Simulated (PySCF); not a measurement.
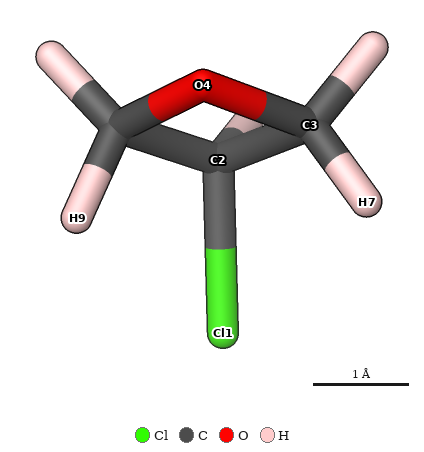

**Figure 1.** The structure (stick view, seen at a tilt; atoms are numbered from 1 in the order of the input).

## C3H5ClO: excited-state calculation

System: C3H5ClO, SMILES ClC1COC1.
Method: TDDFT PBE0/def2-SVPD, vertical, gas phase, core orbitals frozen in the response (PySCF 2.14.0).

The geometry comes from this level: GFN2-xTB, MD frame at 1000 fs, 400 K. It belongs to a series of runs on one base structure; here: MD frame at 1000 fs, 400 K.

Input file:
```
{"job": {"kind": "uv", "xc": "PBE0", "basis": "def2-SVPD", "nstates": 5, "ntriplets": 0}, "charge": 0, "multiplicity": 1}
Cl    -1.389600     1.504800    -1.451800
C     -1.462000     0.992100     0.323800
C     -0.034300     0.605500     0.847800
O     -0.472400    -0.758800     1.049100
C     -1.672900    -0.535700     0.461800
H     -1.860100     1.868700     0.756400
H      0.788700     0.731200     0.151700
H      0.182300     1.139700     1.771000
H     -1.630800    -0.997900    -0.559800
H     -2.551000    -0.737600     1.072300
```

The first line tells a small driver script what to run in PySCF; the rest is the geometry in Å.

Hardware: 1 CPU thread, shared host.

Command:
```bash
OMP_NUM_THREADS=1 python <driver script> task.json out
```

What the program printed:
```
coarse grid: 9072 points
cycle   1  E = -651.9112524946  dE =  6.411e-01  |g| = 5.327e-01  |ddm| = 4.106e+00
cycle   2  E = -651.8316747090  dE =  7.958e-02  |g| = 8.407e-01  |ddm| = 1.663e+00
cycle   3  E = -651.9689373208  dE = -1.373e-01  |g| = 4.925e-02  |ddm| = 1.011e+00
cycle   4  E = -651.9694003070  dE = -4.630e-04  |g| = 1.803e-02  |ddm| = 1.011e-01
cycle   5  E = -651.9694793835  dE = -7.908e-05  |g| = 5.561e-03  |ddm| = 3.927e-02
cycle   6  E = -651.9694865939  dE = -7.210e-06  |g| = 1.931e-03  |ddm| = 1.030e-02
final grid: 83440 points
cycle   7  E = -652.0489134296  dE = -2.059e-05  |g| = 9.490e-03  |ddm| = 8.515e-02
cycle   8  E = -652.0488928271  dE =  2.060e-05  |g| = 1.429e-02  |ddm| = 2.469e-02
cycle   9  E = -652.0489303959  dE = -3.757e-05  |g| = 8.966e-04  |ddm| = 1.407e-02
cycle  10  E = -652.0489305841  dE = -1.882e-07  |g| = 1.643e-04  |ddm| = 1.343e-03
cycle  11  E = -652.0489305897  dE = -5.626e-09  |g| = 5.413e-05  |ddm| = 3.572e-04
cycle  12  E = -652.0489305904  dE = -6.958e-10  |g| = 1.755e-05  |ddm| = 1.194e-04
```

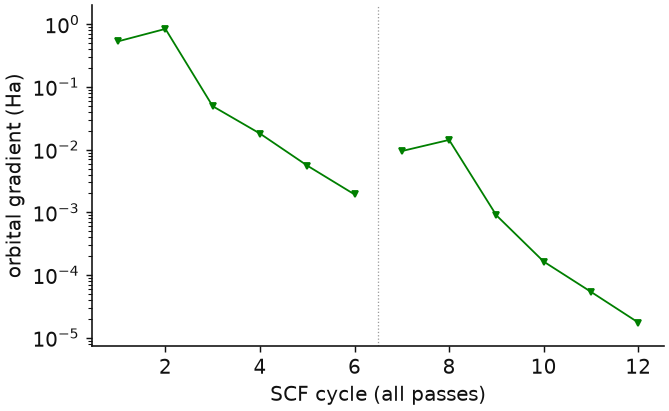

**Figure 2.** Convergence of the self-consistent field: orbital gradient against the SCF cycle. The dotted line marks the change from a coarse to the final integration grid. The first 6 cycles use a coarse grid, the final grid takes over at cycle 7, and the field converges after 12 cycles in all.

```
converged SCF energy = -652.0489305904

Static polarisability (au): isotropic 52.775, principal 45.416 51.874 61.036

Singlet excitations
state   eV       nm        f      main configurations
  1   6.3791    194.4   0.00437   H->L 0.94
  2   6.5898    188.1   0.00050   H-1->L 0.96
  3   6.8407    181.2   0.00051   H-2->L 0.94
  4   7.2175    171.8   0.00669   H->L+1 0.69, H->L+2 0.24
  5   7.4283    166.9   0.01031   H->L+2 0.66, H->L+1 0.28
```

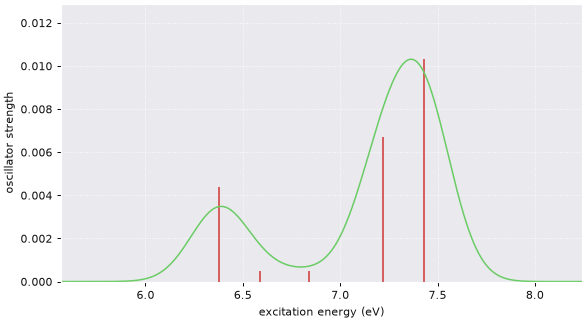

**Figure 3.** Computed excitations as sticks (degenerate states added up, dark ones marked on the axis), with a Gaussian envelope of 0.35 eV full width at half maximum, scaled to the tallest. Of the 5 states the lowest lies at 6.38 eV (f = 0.004); the strongest line is at 7.43 eV, or 167 nm (f = 0.010).

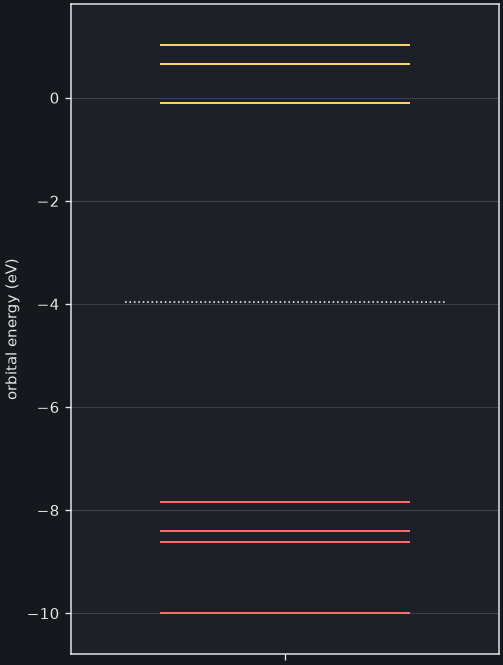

**Figure 4.** Orbital energies near the frontier; the dotted line parts filled from empty levels, and levels within 0.02 eV of each other stand side by side. Highest filled −7.83 eV, lowest empty −0.10 eV, 7.73 eV apart.

Results in brief:

| quantity | value |
| --- | --- |
| outcome | converged |
| total energy | −652.048931 hartree |
| HOMO | −7.83 eV |
| LUMO | −0.10 eV |
| dipole moment | 1.68 D |
| mean polarisability | 52.78 a.u. |
| lowest excitation | 6.38 eV |
| wall time | 24 s |
| peak memory | 0.63 GiB |

Hardware: one thread of Intel Xeon at 2.5 GHz. The machine was shared with other jobs.
